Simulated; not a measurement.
## Electronic structure of CH7AlB2Se in real space

```xyz
12

B    -2.4644   -0.2245    0.1886
B    -2.3961   -0.1797   -1.2854
Al   -0.2756   -0.1910   -0.5965
Se    0.9033    0.8415    1.1068
C     2.7460    0.2401    0.6765
H    -2.8004    0.8717   -0.5389
H    -2.4659   -0.1230    1.3724
H    -2.4449   -0.1327   -2.4724
H     0.5621   -1.0595   -1.6218
H     3.3831    1.1302    0.5957
H     2.7641   -0.3173   -0.2687
H     3.1021   -0.4009    1.4931
```

The calculation used RKS B3LYP-D4/def2-SVP.

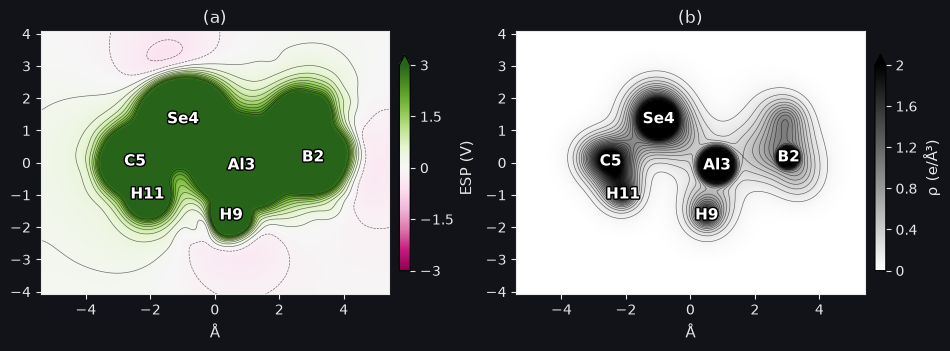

Figure 1. (a) electrostatic potential; (b) electron density on the plane of atoms Se4, Al3 and H9.

Question: Describe what can be read from this map.

Answer:
- The plane passes through B, Al, Se, C and H nuclei.
- C–Se (1.99 Å): ρ is about 0.92 e/Å³ halfway.
- Al–B (2.23 Å): the density is about 0.44 e/Å³ at the midpoint.
- Al–Se (2.31 Å): ρ is about 0.62 e/Å³ halfway.
- C–H (1.10 Å): ρ is about 1.9 e/Å³ halfway.
- In this plane, outside the dense part of the molecule, the potential is most negative (−0.5 V) near Se4.

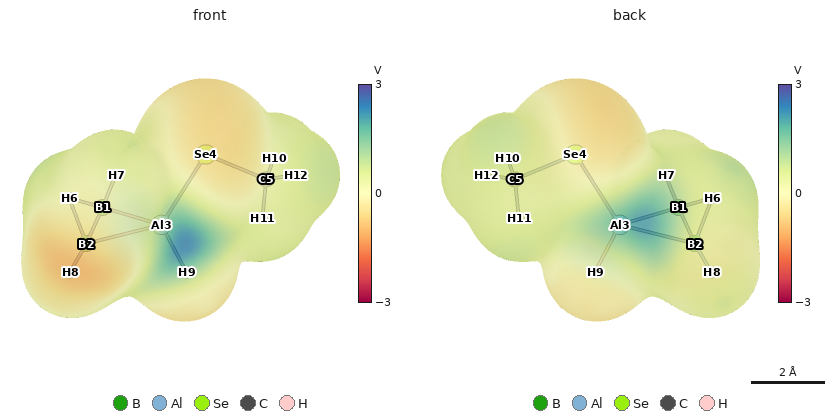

Figure 2. The molecular electrostatic potential painted on the density surface at 0.002 e/bohr³, seen from the front and from behind; red is negative and blue positive.

Question: Where is the surface potential most negative and most positive?

Answer: The most negative region (about −1.0 V, or −23 kcal/mol for a unit charge) lies over H7, the most positive (about +2.2 V, or +51 kcal/mol for a unit charge) over Al3.

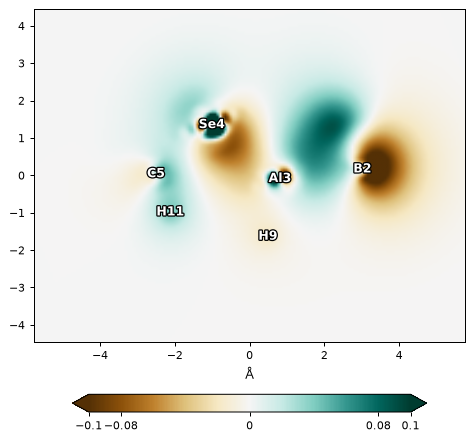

Figure 3. One frontier orbital on the plane of atoms Se4, Al3 and H9 (values in Å⁻³ᐟ²; the overall sign is arbitrary).

Question: Which orbital is it: HOMO or LUMO?

Answer: The HOMO, at −6.55 eV. By Hirshfeld shares it lies mainly on Se4 (about 70 %), Al3 (about 10 %) and B1 (about 5 %); largely a lone pair of Se4.

The B3LYP-D4/def2-SVP relaxation behind this (12 atoms in its input) took 2.7 min of wall time on 2 threads of Arm Neoverse V1, with a peak memory of 0.34 GiB. The command was `dft run input.yaml --threads 2 --pin off --max-ram 3072MiB --backend cpu --events-out ev --progress --plain --runs-dir out`. The host was shared, and the program was a development build.
